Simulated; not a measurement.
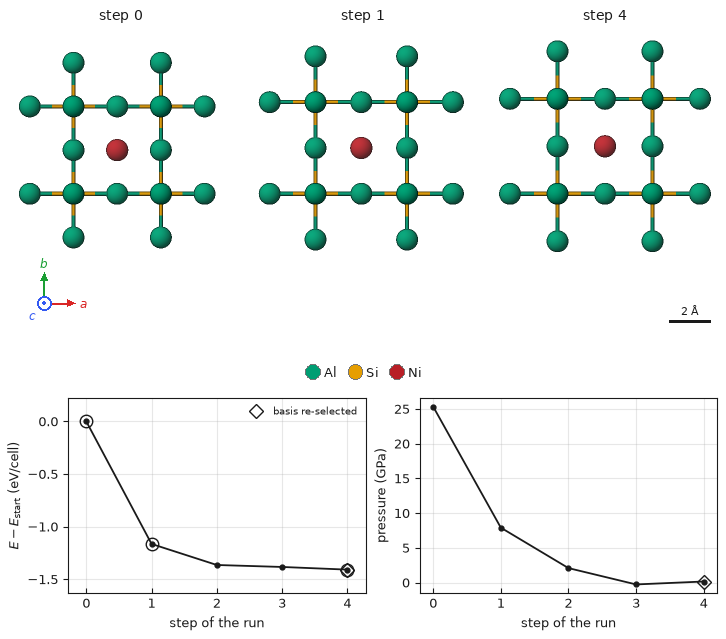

Frames of a relaxation of a crystal of Al3SiNi (a generated structure, set up in Pm-3m) (coarse preliminary run), marked on the history of the run. A ball-and-stick model of the cell of the calculation, seen along the c axis.

These are results of DFT PBE, scalar-relativistic, plane waves, PAW, not measurements. Settings: plane-wave cutoff 420 eV; k-point mesh 4 × 4 × 4; occupations gaussian; smearing width 0.1 eV; collinear spin; cell and atoms relaxed; force threshold 0.04 eV/Å; at most 70 steps.

Describe the path.

After 3 accepted moves (4 points after the start) the energy has fallen by 1.408 eV per cell of the calculation. All forces vanish by symmetry, so only the cell relaxes. Pressure: 25.34 GPa at the start and 0.16 GPa at the end. At 1 point the geometry stayed and the basis and grid were re-selected for the new cell (energy shift of 25.3 meV per cell of the calculation at most each time). No atom moves by more than 0.005 Å relative to the cell. The drawn cell changes as follows: a = b = c 4.263 → 4.635 Å (+8.7 %); the volume changes by +28.5 %. Some distances before and after: Al–Si 2.132 → 2.318 Å. The space group stays Pm-3m (No. 221). The program noted that the starting moments weren't kept. From step 0 to 1: volume +15.3 %, energy −1.164 eV per cell of the calculation. From step 1 to 4: volume +11.4 %, energy −0.244 eV per cell of the calculation.

| step | E − E(0), meV/atom | pressure, GPa | volume, Å³/atom | note |
| --- | --- | --- | --- | --- |
| 0 | 0.00 | 25.34 | 15.495 |  |
| 1 | -232.72 | 7.92 | 17.873 |  |
| 2 | -272.71 | 2.09 | 19.210 |  |
| 3 | -276.45 | -0.26 | 19.918 |  |
| 4 | -281.51 | 0.16 | 19.918 | same geometry, new basis |

Time and hardware: the PBE cell relaxation behind this (5 atoms in its input) needed 16 s of wall time on one thread of Intel Xeon 6975P-C (Granite Rapids), with a peak memory of 0.4 GiB. The command was `dft run input.yaml --threads 1 --pin off --max-ram 2560MiB --backend cpu --events-out ev --progress --plain --runs-dir out`. The host was shared, so the time is rough. The program was a development build.
